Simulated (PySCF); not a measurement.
```xyz
18
charge 0, multiplicity 1
C    -1.2837    0.5774    1.8625
C    -1.1384    0.1092    0.6438
C    -2.1570    0.3179   -0.4931
C     0.1303   -0.4868    0.1747
C     1.1824    0.6122   -0.2073
C     2.4753   -0.2369   -0.4212
F     3.4412    0.3299   -1.1376
F     2.9856   -0.6728    0.7518
F     2.1914   -1.3370   -1.1448
H    -0.4206    0.5877    2.5700
H    -2.1806    1.0651    2.1427
H    -3.1394    0.7382   -0.2543
H    -2.1480   -0.5832   -1.1453
H    -1.5661    1.0616   -1.1332
H     0.0035   -1.0730   -0.7309
H     0.5759   -1.0219    1.0188
H     0.9041    1.1199   -1.1231
H     1.2363    1.4078    0.5882
```

Geometry: a frame of a GFN2-xTB molecular-dynamics simulation, not a minimum.

Work out the structure from the coordinates.

It has 18 atoms: 6 carbon, 9 hydrogen and 3 fluorine (C₆H₉F₃). SMILES: `C=C(C)CCC(F)(F)F`. It has no ring. Among its groups: alkene, C–F bond. Coordination: 2 C trigonal planar; 4 C tetrahedral.

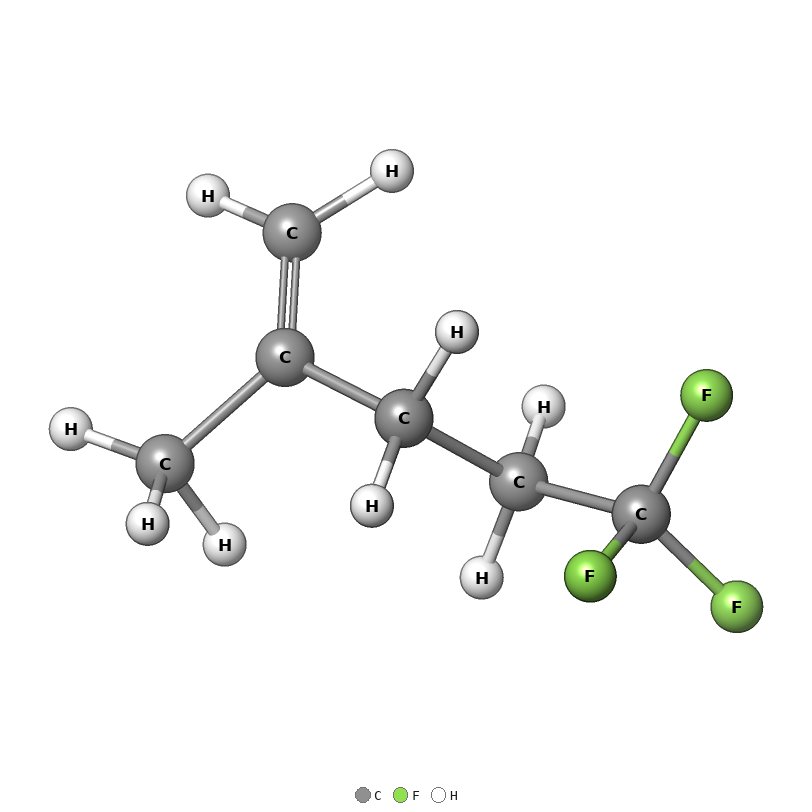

Time and hardware: the PBE0/pcSseg-1 NMR shielding run behind this (18 atoms in its input) took 74 s on one thread (processor not recorded).
